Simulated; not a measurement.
# Superlattices: Al5InSb5As, Al2InSb2As, AlIn2SbAs2 and AlIn5SbAs5 by DFT and G0W0, part 3 of 3

Wanted: a short ladder of methods on each member of a series (Al5InSb5As, Al2InSb2As, AlIn2SbAs2 and AlIn5SbAs5; superlattices).

PBEsol, HSE06 and G0W0, plane waves, PAW. Known limits of the many-body steps: not at the basis limit; mesh may overstate the screening; no spin-orbit coupling; coarse k mesh.

So far. Step 9 (Al2InSb2As, (InAs)2(AlSb)4 along [001]: PBEsol+SOC): The gap stands −0.14 eV against PBEsol. Step 10 (AlIn2SbAs2, (InAs)4(AlSb)2 along [001]: PBEsol): At this level the gap is all but closed.

In doubt: masses and optical values from hybrid runs of this build are listed as unsure, which bears on the screening that GW takes from such a start.

## (11) AlIn2SbAs2, (InAs)4(AlSb)2 along [001]: G0W0

This step: G0W0 on HSE06, plane waves, PAW; PAW set soft_1.

input.yaml reads:

```yaml
crystal:
  lattice:
    - [4.329325676, 0.0, 0.0]
    - [0.0, 4.3129781338, 0.0]
    - [0.0, 0.0, 18.2779023471]
  atoms:
    - { symbol: In, position: [0.0, 0.0, 0.0449319811] }
    - { symbol: As, position: [0.5, 0.0, 0.1274716839] }
    - { symbol: In, position: [0.5, 0.5, 0.2107259475] }
    - { symbol: As, position: [0.0, 0.5, 0.2932234998] }
    - { symbol: In, position: [0.0, 0.0, 0.3763090973] }
    - { symbol: As, position: [0.5, 0.0, 0.4588570733] }
    - { symbol: In, position: [0.5, 0.5, 0.5418396621] }
    - { symbol: As, position: [0.0, 0.5, 0.625465346] }
    - { symbol: Al, position: [0.0, 0.0, 0.6963228423] }
    - { symbol: Sb, position: [0.5, 0.0, 0.7805577729] }
    - { symbol: Al, position: [0.5, 0.5, 0.8655283476] }
    - { symbol: Sb, position: [0.0, 0.5, 0.9490212337] }
kpoints:
  mp_grid: { grid: [4, 4, 2] }
hamiltonian:
  xc: hse06
  pseudopotentials: { kind: paw, paw: { folder: soft_1 } }
scf:
  occupations: { method: fixed }
gw:
  n_empty_bands: 833
  ecut_chi: 105
  qp_bands: [v4, c4]
  qp_kpoints: band_edges
  screening: { model: contour_deformation }
```

Launch:

```
dft run input.yaml --threads 3 --pin off --max-ram 92160MiB --backend cuda --events-out ev --progress --plain --runs-dir out --devices 1 --max-vram 13GiB
```

Numbers of over 12 decimals in the logs are rounded to 6 here.

The program printed:

```text
GPUs: using 1 of 1 available (devices: 1).
[...]
GPU FFT provider: cuFFT
GPU libraries: cuBLAS 13.8.2, cuFFT 12.4.0, cuSOLVER 12.3.4
Crystal: 12 atoms, lattice volume = 341.290 Å³
Basis set: ecut = 420 eV, 6669 PW (Γ)
Bands: 89, of which v1, the nominal top of the filled ones, is band 74 counted from 1 (73 counted from 0)
Symmetry: 4 space group operations
[...]
k-points: 18 of 32
[...]
0    77      8.8444    -6.4471    -3.5622    -9.8899  0.7848     8.7253     8.7249  root
     0    78      8.9904    -6.4911    -3.5579    -9.9068  0.7868     8.8488     8.8482  root
[...]
17    75      9.0306    -5.8655    -3.5630    -9.2717  0.7847     8.8745     8.8738  root
    17    76      9.0725    -5.8746    -3.5573    -9.2677  0.7856     8.9091     8.9083  root
    17    77      9.2382    -6.2813    -3.5420    -9.6430  0.7900     9.0587     9.0579  root
    17    78      9.2417    -6.2979    -3.5509    -9.6721  0.7896     9.0658     9.0650  root
[key lines of the parts left out:]
Free energy (F): -55893.252108 eV
Fermi energy:    6.867556 eV
```

The job ended after 7.3 min (1 × NVIDIA H100 80GB HBM3 (shared by 6 runs) with 3 threads of AMD EPYC 7R13 (Zen 3), shared host; peak memory 5.9 GiB; 11 min of CPU time).

Numbers from this step:

| Quantity | Value |
| --- | --- |
| bands summed | 907 |
| RPA ε∞ on this mesh (eigenvalues) | 12.94, 15.32, 18.06 |
| plane waves in the screening matrix | 819 |
| G0W0 gap on the mesh | 0.9672 eV |
| k of the valence top | 0, 0, 0 |
| k of the conduction bottom | 0, 0, 0 |
| starting gap on the mesh | 0.7518 eV |
| least direct G0W0 gap on the computed points | 0.9672 eV |

The gap on the mesh goes from 0.75 eV to 0.97 eV, a correction of +0.22 eV. Between the two edge states, bare exchange in place of the xc potential would open the gap by 4.30 eV, and correlation takes back 4.08 eV.

## (12) AlIn2SbAs2, (InAs)4(AlSb)2 along [001]: HSE06

This step: DFT, HSE06, plane waves, PAW; PAW set soft_1.

input.yaml: that of step 11 with these lines changed.

```diff
@@ -24,8 +24,5 @@
 scf:
-  occupations: { method: fixed }
-gw:
-  n_empty_bands: 833
-  ecut_chi: 105
-  qp_bands: [v4, c4]
-  qp_kpoints: band_edges
-  screening: { model: contour_deformation }
+  occupations: { method: fermi_dirac, width: 0.03 }
+  n_extra_bands: 8
+output:
+  eigenvalues: true
```

The program printed:

```text
[...]
GPUs: using 1 of 1 available (devices: 1).
[...]
GPU FFT provider: cuFFT
GPU libraries: cuBLAS 13.8.2, cuFFT 12.4.0, cuSOLVER 12.3.4
Crystal: 12 atoms, lattice volume = 341.290 Å³
Basis set: ecut = 420 eV, 6669 PW (Γ)
Bands: 82, of which v1, the nominal top of the filled ones, is band 74 counted from 1 (73 counted from 0)
Symmetry: 4 space group operations
[...]
k-points: 18 of 32
[...]
Fermi energy:    7.244699 eV
[...]
--- Band table (eV; the first three rows and the last of 18) ---
  k-point 0: bands = [... 70 lower, 5.9669, 6.6551, 6.6762, 6.8675, 7.6194, 8.5062, 8.8444, 8.9904, ... 4 higher]
  k-point 1: bands = [... 70 lower, 6.2020, 6.2847, 6.4872, 6.7802, 8.3334, 8.4858, 8.7636, 8.9352, ... 4 higher]
  k-point 2: bands = [... 70 lower, 5.8806, 5.9367, 6.0427, 6.4339, 8.6023, 8.7777, 9.2158, 9.4087, ... 4 higher]
  k-point 17: bands = [... 70 lower, 4.1191, 4.1395, 4.1541, 4.2090, 9.0306, 9.0725, 9.2382, 9.2417, ... 4 higher]
[key lines of the parts left out:]
Free energy (F): -55893.252108 eV
```

Elapsed: 46 s, on 1 × NVIDIA H100 80GB HBM3 (shared by 6 runs) with 3 threads; peak memory 2.1 GiB.

Numbers from this step:

```
gap                  : 0.7518 eV
valence top at       : k = Γ
conduction bottom at : k = Γ
least direct gap     : 0.7518 eV
```

The gap stands +0.73 eV against PBEsol.

## (13) AlIn5SbAs5, (InAs)5(AlSb)1 along [001]: PBEsol

This step: DFT, PBEsol, plane waves, PAW; PAW set soft_1.

input.yaml reads:

```yaml
crystal:
  lattice:
    - [4.3225840653, 0.0, 0.0]
    - [0.0, 4.3018774353, 0.0]
    - [0.0, 0.0, 18.2596832654]
  atoms:
    - { symbol: In, position: [0.0, 0.0, 0.0435482665] }
    - { symbol: As, position: [0.5, 0.0, 0.1262641173] }
    - { symbol: In, position: [0.5, 0.5, 0.2099449839] }
    - { symbol: As, position: [0.0, 0.5, 0.2926396258] }
    - { symbol: In, position: [0.0, 0.0, 0.3761896901] }
    - { symbol: As, position: [0.5, 0.0, 0.4589594768] }
    - { symbol: In, position: [0.5, 0.5, 0.5424230122] }
    - { symbol: As, position: [0.0, 0.5, 0.6252152338] }
    - { symbol: In, position: [0.0, 0.0, 0.7086038688] }
    - { symbol: As, position: [0.5, 0.0, 0.7925150616] }
    - { symbol: Al, position: [0.5, 0.5, 0.8638929637] }
    - { symbol: Sb, position: [0.0, 0.5, 0.9473479859] }
kpoints:
  mp_grid: { grid: [6, 6, 2] }
  band_path:
    path:
      - [[0.0, 0.0, 0.0], [0.5, 0.0, 0.0], [0.5, 0.5, 0.0], [0.0, 0.5, 0.0], [0.0, 0.0, 0.0], [0.0, 0.0, 0.5], [0.5, 0.0, 0.5], [0.5, 0.5, 0.5], [0.0, 0.5, 0.5], [0.0, 0.0, 0.5]]
      - [[0.5, 0.0, 0.0], [0.5, 0.0, 0.5]]
      - [[0.0, 0.5, 0.0], [0.0, 0.5, 0.5]]
      - [[0.5, 0.5, 0.0], [0.5, 0.5, 0.5]]
    npoints: 10
hamiltonian:
  xc: pbesol
  pseudopotentials: { kind: paw, paw: { folder: soft_1 }, xc_functional: pbe }
scf:
  occupations: { method: fermi_dirac, width: 0.02 }
  n_extra_bands: 8
output:
  eigenvalues: true
  write_density: true
  write_potential: true
  elf: true
  volumetric_format: npy
```

The program printed:

```text
[...]
GPUs: using 1 of 1 available (devices: 1).
[...]
GPU FFT provider: cuFFT
GPU libraries: cuBLAS 13.8.2, cuFFT 12.4.0, cuSOLVER 12.3.4
Crystal: 12 atoms, lattice volume = 339.543 Å³
Basis set: ecut = 420 eV, 6593 PW (Γ)
Bands: 87, of which v1, the nominal top of the filled ones, is band 79 counted from 1 (78 counted from 0)
Symmetry: 4 space group operations
[...]
k-points: 32 of 72
[...]
--- Band table (eV; the first three rows and the last of 32) ---
  k-point 0: bands = [... 75 lower, 6.5408, 6.9589, 7.0844, 7.1079, 7.2337, 8.4037, 8.6878, 8.8060, ... 4 higher]
  k-point 1: bands = [... 75 lower, 6.7855, 6.7873, 6.8994, 7.1115, 7.9646, 8.3260, 8.5936, 8.7084, ... 4 higher]
  k-point 2: bands = [... 75 lower, 6.3850, 6.4898, 6.5757, 7.0104, 8.3525, 8.6864, 8.8320, 9.0418, ... 4 higher]
  k-point 31: bands = [... 75 lower, 4.6681, 4.6879, 4.7710, 4.8137, 8.8314, 8.9938, 9.0031, 9.0116, ... 4 higher]
[key lines of the parts left out:]
SCF converged after 10 iterations
Free energy (F): -58627.443734 eV
Fermi energy:    7.209752 eV
```

Wall time 17 s (1 × NVIDIA H100 80GB HBM3 (shared by 6 runs) with 3 threads); peak memory 1.3 GiB.

Numbers from this step:

- gap: 0.003648 eV
- valence top at: k = (0.050, 0.000, 0.000)
- conduction bottom at: k = (0.000, 0.000, 0.050)
- least direct gap: 0.03906 eV

At this level the gap is all but closed.

Electronic bands along the path, in eV, zero at the top of the highest nominally filled band:

```tsv
point	band 76	band 77	band 78	band 79	band 80	band 81	band 82	band 83
Γ	-0.69	-0.27	-0.14	-0.12	0.01	1.18	1.46	1.58
X	-1.13	-1.10	-1.10	-0.31	1.15	1.27	1.29	1.54
S	-2.42	-2.41	-2.32	-2.30	1.24	1.35	1.53	1.93
Y	-1.17	-1.14	-1.14	-0.93	1.07	1.22	1.26	1.61
Γ	-0.69	-0.27	-0.14	-0.12	0.01	1.18	1.46	1.58
Z	-0.44	-0.44	-0.33	-0.12	0.74	1.10	1.37	1.48
U	-1.10	-1.09	-1.05	-0.31	0.72	0.84	1.76	2.03
R	-2.56	-2.54	-2.46	-2.41	1.60	1.77	1.78	1.78
T	-1.14	-1.08	-1.05	-0.93	0.57	0.89	1.94	1.99
Z	-0.44	-0.44	-0.33	-0.12	0.74	1.10	1.37	1.48
jump to X	-1.13	-1.10	-1.10	-0.31	1.15	1.27	1.29	1.54
U	-1.10	-1.09	-1.05	-0.31	0.72	0.84	1.76	2.03
jump to Y	-1.17	-1.14	-1.14	-0.93	1.07	1.22	1.26	1.61
T	-1.14	-1.08	-1.05	-0.93	0.57	0.89	1.94	1.99
jump to S	-2.42	-2.41	-2.32	-2.30	1.24	1.35	1.53	1.93
R	-2.56	-2.54	-2.46	-2.41	1.60	1.77	1.78	1.78
```

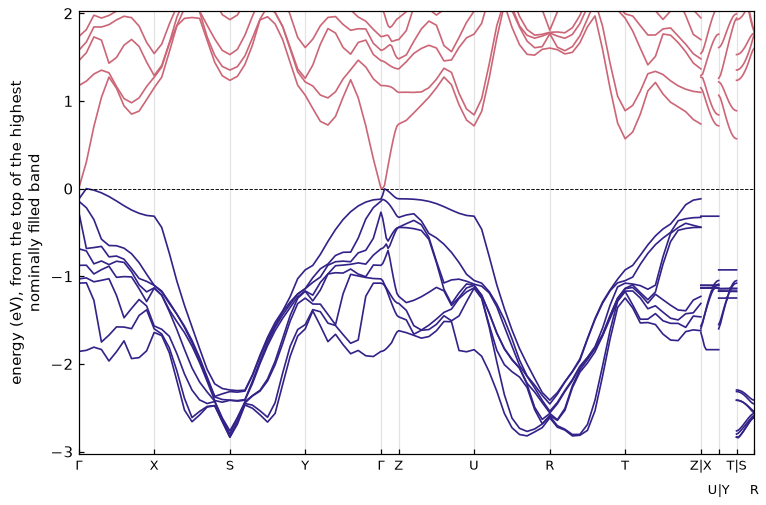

Electronic bands along the path; lines of filled and empty bands in two colours.

The cell holds 12 atoms: 5 In, 5 As, 1 Al and 1 Sb. Its edges and angles: a = 4.323 Å, b = 4.302 Å, c = 18.260 Å, α = 90.0°, β = 90.0°, γ = 90.0°. It derives from InAs. Regions: InAs, 10 atoms (5 In and 5 As); AlSb, 2 atoms (1 Al and 1 Sb). The structure's axis is c.

The structure was relaxed with PBEsol.

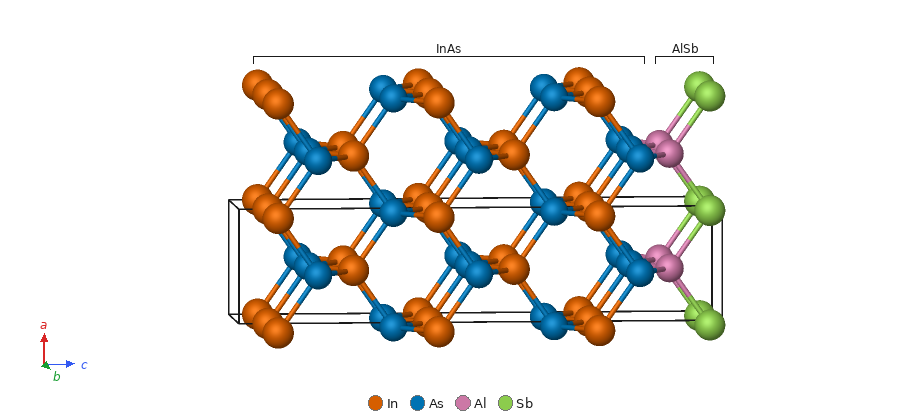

The cell of this member (indium orange, arsenic blue, aluminium pink, antimony green). 2×2×1 cells are drawn. Some periodic images of atoms are drawn too.

## (14) AlIn5SbAs5, (InAs)5(AlSb)1 along [001]: G0W0

This step: G0W0 on HSE06, plane waves, PAW; PAW set soft_1.

input.yaml reads:

```yaml
crystal:
  lattice:
    - [4.3225840653, 0.0, 0.0]
    - [0.0, 4.3018774353, 0.0]
    - [0.0, 0.0, 18.2596832654]
  atoms:
    - { symbol: In, position: [0.0, 0.0, 0.0435482665] }
    - { symbol: As, position: [0.5, 0.0, 0.1262641173] }
    - { symbol: In, position: [0.5, 0.5, 0.2099449839] }
    - { symbol: As, position: [0.0, 0.5, 0.2926396258] }
    - { symbol: In, position: [0.0, 0.0, 0.3761896901] }
    - { symbol: As, position: [0.5, 0.0, 0.4589594768] }
    - { symbol: In, position: [0.5, 0.5, 0.5424230122] }
    - { symbol: As, position: [0.0, 0.5, 0.6252152338] }
    - { symbol: In, position: [0.0, 0.0, 0.7086038688] }
    - { symbol: As, position: [0.5, 0.0, 0.7925150616] }
    - { symbol: Al, position: [0.5, 0.5, 0.8638929637] }
    - { symbol: Sb, position: [0.0, 0.5, 0.9473479859] }
kpoints:
  mp_grid: { grid: [4, 4, 2] }
hamiltonian:
  xc: hse06
  pseudopotentials: { kind: paw, paw: { folder: soft_1 } }
scf:
  occupations: { method: fixed }
gw:
  n_empty_bands: 829
  ecut_chi: 105
  qp_bands: [v4, c4]
  qp_kpoints: band_edges
  screening: { model: contour_deformation }
```

The program printed:

```text
GPUs: using 1 of 1 available (devices: 1).
[...]
GPU FFT provider: cuFFT
GPU libraries: cuBLAS 13.8.2, cuFFT 12.4.0, cuSOLVER 12.3.4
Crystal: 12 atoms, lattice volume = 339.543 Å³
Basis set: ecut = 420 eV, 6593 PW (Γ)
Bands: 95, of which v1, the nominal top of the filled ones, is band 79 counted from 1 (78 counted from 0)
Symmetry: 4 space group operations
[...]
k-points: 18 of 32
[...]
0    82      9.1198    -6.5138    -3.6177    -9.9767  0.7735     8.9662     8.9651  root
     0    83      9.2364    -6.4901    -3.5851    -9.9169  0.7742     9.0793     9.0781  root
[...]
17    80      9.2532    -6.1905    -3.5628    -9.5742  0.7738     9.0756     9.0741  root
    17    81      9.4246    -6.1883    -3.5686    -9.5673  0.7756     9.2366     9.2350  root
    17    82      9.4460    -6.1886    -3.5607    -9.5563  0.7759     9.2547     9.2530  root
    17    83      9.4562    -6.4201    -3.5580    -9.7835  0.7771     9.2634     9.2617  root
[key lines of the parts left out:]
Free energy (F): -59325.755944 eV
Fermi energy:    7.016882 eV
```

Wall time 6.2 min (1 × NVIDIA H100 80GB HBM3 (shared by 6 runs) with 3 threads); peak memory 6.2 GiB; 9.3 min of CPU time.

This step gave:

| Item | Value |
| --- | --- |
| bands summed | 908 |
| RPA ε∞ on this mesh (eigenvalues) | 20.37, 24.15, 35.78 |
| plane waves in the screening matrix | 815 |
| G0W0 gap on the mesh | 0.6745 eV |
| k of the valence top | 0, 0, 0 |
| k of the conduction bottom | 0, 0, 0 |
| starting gap on the mesh | 0.5138 eV |
| least direct G0W0 gap on the computed points | 0.6745 eV |

The gap on the mesh goes from 0.51 eV to 0.67 eV, a correction of +0.16 eV. Between the two edge states, bare exchange in place of the xc potential would open the gap by 4.29 eV, and correlation takes back 4.13 eV.

## (15) AlIn5SbAs5, (InAs)5(AlSb)1 along [001]: HSE06

This step: DFT, HSE06, plane waves, PAW; PAW set soft_1.

input.yaml: that of step 14 with these lines changed.

```diff
@@ -24,8 +24,5 @@
 scf:
-  occupations: { method: fixed }
-gw:
-  n_empty_bands: 829
-  ecut_chi: 105
-  qp_bands: [v4, c4]
-  qp_kpoints: band_edges
-  screening: { model: contour_deformation }
+  occupations: { method: fermi_dirac, width: 0.03 }
+  n_extra_bands: 8
+output:
+  eigenvalues: true
```

The program printed:

```text
[...]
GPUs: using 1 of 1 available (devices: 1).
[...]
GPU FFT provider: cuFFT
GPU libraries: cuBLAS 13.8.2, cuFFT 12.4.0, cuSOLVER 12.3.4
Crystal: 12 atoms, lattice volume = 339.543 Å³
Basis set: ecut = 420 eV, 6593 PW (Γ)
Bands: 87, of which v1, the nominal top of the filled ones, is band 79 counted from 1 (78 counted from 0)
Symmetry: 4 space group operations
[...]
k-points: 18 of 32
[...]
Fermi energy:    7.274540 eV
[...]
--- Band table (eV; the first three rows and the last of 18) ---
  k-point 0: bands = [... 75 lower, 6.2605, 6.8301, 6.8560, 7.0169, 7.5306, 8.8287, 9.1198, 9.2363, ... 4 higher]
  k-point 1: bands = [... 75 lower, 6.5007, 6.5080, 6.6468, 6.9048, 8.3477, 8.7081, 9.0061, 9.1623, ... 4 higher]
  k-point 2: bands = [... 75 lower, 6.0844, 6.0948, 6.2478, 6.6043, 8.7633, 8.9806, 9.3291, 9.5876, ... 4 higher]
  k-point 17: bands = [... 75 lower, 4.2219, 4.2484, 4.3638, 4.4198, 9.2532, 9.4246, 9.4460, 9.4562, ... 4 higher]
[key lines of the parts left out:]
Free energy (F): -59325.755945 eV
```

Elapsed: 41 s, on 1 × NVIDIA H100 80GB HBM3 (shared by 6 runs) with 3 threads; peak memory 2.2 GiB; 44 s of CPU time.

This step gave:

| Quantity | Value |
| --- | --- |
| gap | 0.5138 eV |
| valence top at | k = Γ |
| conduction bottom at | k = Γ |
| least direct gap | 0.5138 eV |

The gap stands +0.51 eV against PBEsol.

## (16) The series together

Gaps in eV; G0W0 is the gap on the mesh, lowered by the amount that the mesh misses the start's edges, a rough step that assumes the same correction there; * marks bindings not settled in the k mesh.

```tsv
member	atoms	space group	PBEsol	HSE06	spin-orbit change	G0W0	exciton binding	GW time
Al5InSb5As, (InAs)1(AlSb)5 along [001]	12	Pmm2	0.82	1.50	−0.16	1.44	-	5.4 min
Al2InSb2As, (InAs)2(AlSb)4 along [001]	12	Pmm2	0.57	1.31	−0.14	1.17	-	4.7 min
AlIn2SbAs2, (InAs)4(AlSb)2 along [001]	12	Pmm2	0.02	0.75	-	0.97	-	7.3 min
AlIn5SbAs5, (InAs)5(AlSb)1 along [001]	12	Pmm2	0.00	0.51	-	0.67	-	6.2 min
```

Where the band-edge states of (InAs)1(AlSb)5 along [001] lie (the cut between layers is rough, so equal layers can differ by a few per cent):

Share of the window's density in each layer, cut midway between layers. Edge layer shares, by row:

```tsv
states	window from the valence top (eV)	InAs	AlSb
valence edge	-0.08 to 0	0.169	0.831
conduction edge	0.77 to 0.9	0.376	0.624
```

Where the band-edge states of (InAs)2(AlSb)4 along [001] lie (the cut between layers is rough, so equal layers can differ by a few per cent):

Share of the window's density in each layer, cut midway between layers. Edge layer shares, by row:

```tsv
states	window from the valence top (eV)	InAs	AlSb
valence edge	-0.08 to 0	0.264	0.736
conduction edge	0.52 to 0.65	0.486	0.514
```

## (17) Summary of results

```
Al5InSb5As, (InAs)1(AlSb)5 along [001] : PBEsol 0.82, HSE06 1.50, G0W0 1.44 eV
Al2InSb2As, (InAs)2(AlSb)4 along [001] : PBEsol 0.57, HSE06 1.31, G0W0 1.17 eV
AlIn2SbAs2, (InAs)4(AlSb)2 along [001] : PBEsol 0.02, HSE06 0.75, G0W0 0.97 eV
AlIn5SbAs5, (InAs)5(AlSb)1 along [001] : PBEsol 0.00, HSE06 0.51, G0W0 0.67 eV
```

G0W0 starts from PBEsol for Al5InSb5As, (InAs)1(AlSb)5 along [001], PBEsol for Al2InSb2As, (InAs)2(AlSb)4 along [001], HSE06 for AlIn2SbAs2, (InAs)4(AlSb)2 along [001] and HSE06 for AlIn5SbAs5, (InAs)5(AlSb)1 along [001], so its column mixes starts. The structures are generated and relaxed with symmetry kept; the mixed members are model cells. Bands and cutoff are finite, so the gap is not at the basis limit. The miss can reach some tenths of an eV and take either sign; the mesh is an error of its own. For (InAs)1(AlSb)5 along [001]: the 4×4×2 mesh is coarse for this cell (its supercell is 17 Å along the shortest edge). The RPA ε∞ on it, from the PBEsol start, is 13.81, 17.96 and 18.57; such meshes misread the long-range screening, most where the gap is narrow. The many-body steps are scalar-relativistic: spin-orbit coupling is not in them. For (InAs)2(AlSb)4 along [001]: the 4×4×2 mesh is coarse for this cell (its supercell is 17 Å along the shortest edge). The RPA ε∞ on it, from the PBEsol start, is 18.37, 23.86 and 28.92; such meshes misread the long-range screening, most where the gap is narrow. For (InAs)4(AlSb)2 along [001]: the 4×4×2 mesh is coarse for this cell (its supercell is 17 Å along the shortest edge). The RPA ε∞ on it, from the HSE06 start, is 12.94, 15.32 and 18.06; such meshes misread the long-range screening, most where the gap is narrow. For (InAs)5(AlSb)1 along [001]: the 4×4×2 mesh is coarse for this cell (its supercell is 17 Å along the shortest edge). The RPA ε∞ on it, from the HSE06 start, is 20.37, 24.15 and 35.78; such meshes misread the long-range screening, most where the gap is narrow. For (InAs)5(AlSb)1 along [001]: the RPA ε∞ on this mesh reaches over 25; with a narrow direct gap a coarse mesh can overstate it, and the correction is then too small.

[Paths, hosts, dates, memory and timing lines, banners, echoed tables and standing remarks are left out of the program output.]

[Logs are printed without paths, hosts, clocks, repeated set-up lines and the standing remarks that a program may print on its own settings, such as how far it seeks lower states.]

[Runs of the session that timed out or met a known fault of the program may be left out.]

[Cells called generated may have been cut or substituted from an entry of the Crystallography Open Database or the Materials Project.]

[Hosts, paths, dates, database ids (printed as entryN), source tags and the programs' standing remarks are cut or masked in the printed files.]
